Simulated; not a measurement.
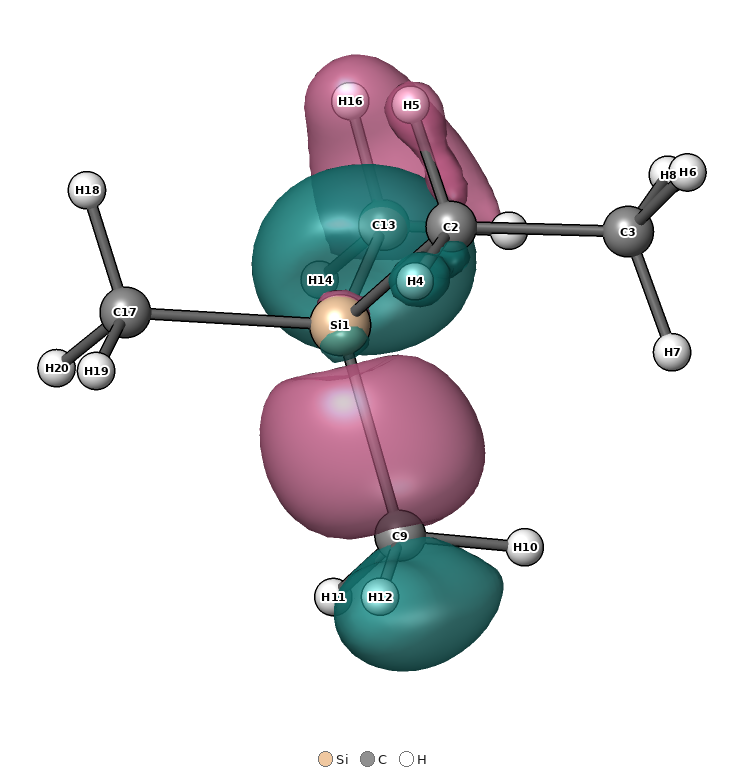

C₅H₁₄Si. The HOMO−1 at ±0.15 Å⁻³ᐟ² (teal and pink are the two phases), seen at a tilt.

Geometry: PBE-D4/def2-SVP.

Method: RKS PBE0-D4/def2-TZVP.

```xyz
20

Si   -0.1552   -0.2338   -0.4133
C    -0.1177   -0.2253    1.4915
C     0.6385    0.9528    2.1239
H     0.3259   -1.1907    1.8246
H    -1.1714   -0.2448    1.8506
H     0.6282    0.9130    3.2336
H     1.7031    0.9718    1.8092
H     0.1973    1.9286    1.8300
C     1.6187   -0.2584   -1.0850
H     2.1781    0.6527   -0.7870
H     1.6241   -0.3074   -2.1940
H     2.1783   -1.1389   -0.7053
C    -1.0426    1.3208   -1.0410
H    -1.0850    1.3355   -2.1500
H    -0.5226    2.2449   -0.7133
H    -2.0851    1.3662   -0.6623
C    -1.0813   -1.7771   -1.0085
H    -2.1228   -1.7927   -0.6249
H    -0.5794   -2.7045   -0.6618
H    -1.1291   -1.8130   -2.1169
```

### What is the character of this orbital?

Its weight (Hirshfeld) is mainly on C13 (about 25 %), C9 (about 25 %) and Si1 (about 20 %). Its energy is −8.27 eV.

Timing: the PBE0-D4/def2-TZVP single point behind this (20 atoms in its input) needed 7.5 s of wall time on one NVIDIA H100 GPU, with 2 threads of AMD EPYC 7R13. The host and GPU were shared, and the program was a development build.
